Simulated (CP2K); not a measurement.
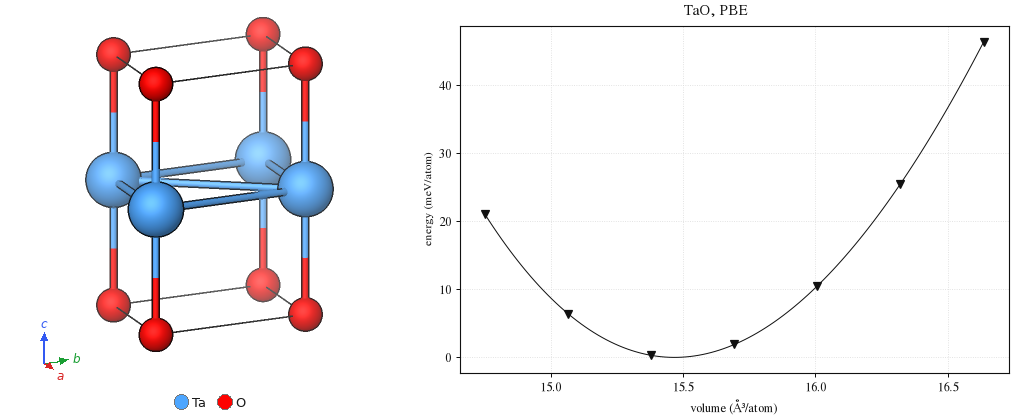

The picture above shows the energy against volume for TaO, space group P6/mmm (No. 191) (cell built by us, not taken from a database). The conventional cell is drawn beside the plot.

Starting cell:
```
Ta O
1.0
     3.06611    0.00000    0.00000
    -1.53306    2.65533    0.00000
     0.00000    0.00000    3.85502
Ta O
1 1
Direct
  0.00000 0.00000 0.50000
  0.00000 0.00000 0.00000
```

How it was computed, with CP2K 2026.2: DFT in Gaussian orbitals with a plane-wave density, no spin polarisation; energies at scaled volumes of the given cell, shape and fractions fixed, counted from the fit's minimum, third-order Birch-Murnaghan fit. Level: PBE.

```
         setting                                                                                                                        value
          k mesh                                                                                                                      10×10×7
     occupations                                                                                                                  Fermi–Dirac
  smearing width                                                                                                                      0.05 eV
      potentials                                                                                                  GTH PBE with UZH TZVP basis
  density cutoff                                                                                                                      8163 eV
program settings  ngrids 4, basis sets Ta TZVP-MOLOPT-PBE-GTH-q13, basis sets O TZVP-MOLOPT-PBE-GTH-q6, cutoff ry 600 Ry, rel cutoff ry 60 Ry
```

From this curve and the settings, what does the calculation give for the pressure at the same points?

The pressure falls from 9.83 GPa at volume 14.75 Å³/atom to −11.92 GPa at 16.63 Å³/atom, and changes sign near 15.47 Å³/atom.

```json
{"volume (Å³/atom)": "14.75", "pressure (GPa)": "9.83"}
{"volume (Å³/atom)": "15.07", "pressure (GPa)": "5.23"}
{"volume (Å³/atom)": "15.38", "pressure (GPa)": "1.08"}
{"volume (Å³/atom)": "15.69", "pressure (GPa)": "-2.67"}
{"volume (Å³/atom)": "16.01", "pressure (GPa)": "-6.06"}
{"volume (Å³/atom)": "16.32", "pressure (GPa)": "-9.13"}
{"volume (Å³/atom)": "16.63", "pressure (GPa)": "-11.92"}
```

Limits of the calculation: shape and atomic fractions are frozen while scaling, which makes layered, chain and framework solids too stiff.

The PBE equation of state behind this (2 atoms in its input) took 12 min of wall time on one thread of Arm Neoverse V2. The host was shared with other jobs.
